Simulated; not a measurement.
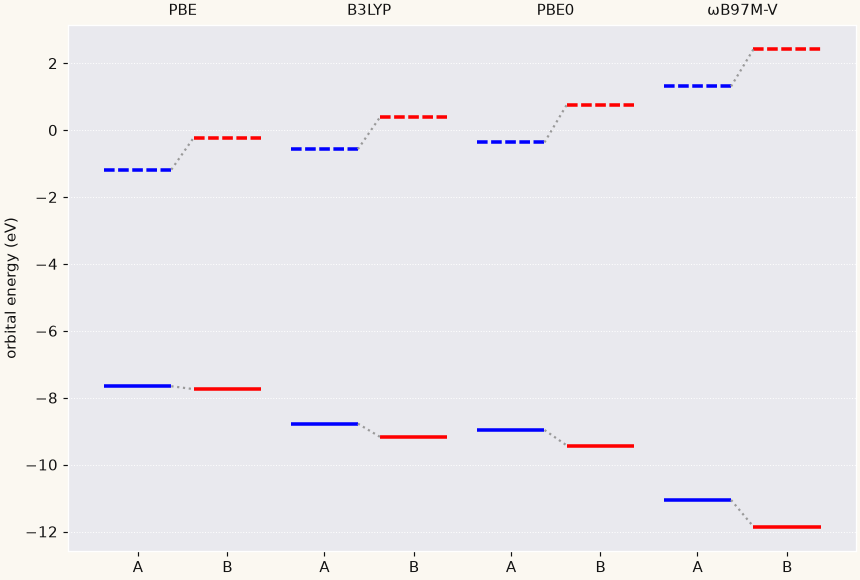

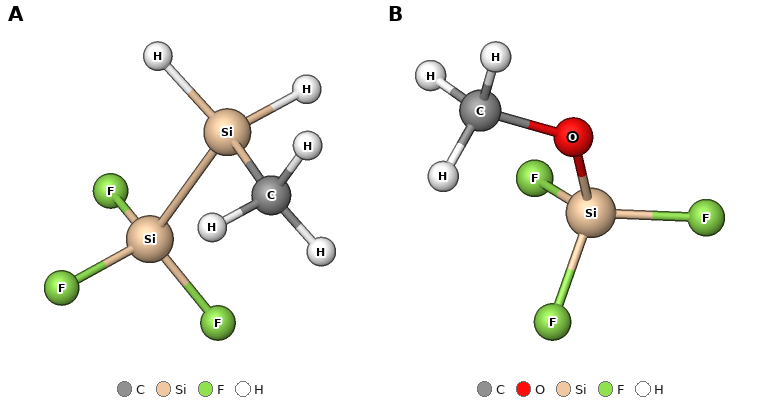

One change: A, CH₅F₃Si₂ (SMILES C[SiH2][Si](F)(F)F), becomes B, CH₃F₃OSi (SMILES CO[Si](F)(F)F). CH₅Si (bound through Si) on Si is replaced by CH₃O (bound through O). HOMO (solid) and LUMO (dashed) computed in def2-TZVPP at PBE0-D4/def2-TZVP geometries, both minima by their frequencies, gas phase. Empty levels above zero depend strongly on the basis.

What does the change do to HOMO and LUMO?

PBE: the HOMO falls by 0.09 eV, the LUMO rises by 0.96 eV, and the separation goes from 6.47 to 7.52 eV. B3LYP: the HOMO falls by 0.40 eV, the LUMO rises by 0.97 eV, and the separation goes from 8.20 to 9.58 eV. PBE0: the HOMO falls by 0.46 eV, the LUMO rises by 1.13 eV, and the separation goes from 8.60 to 10.19 eV. ωB97M-V: the HOMO falls by 0.80 eV, the LUMO rises by 1.11 eV, and the separation goes from 12.36 to 14.27 eV.

Do the functionals agree on the effect?

They agree on the direction for both levels; the HOMO shift lies between −0.80 and −0.09 eV and the LUMO shift between 0.96 and 1.13 eV, while the separations themselves differ by up to 6.8 eV between functionals.
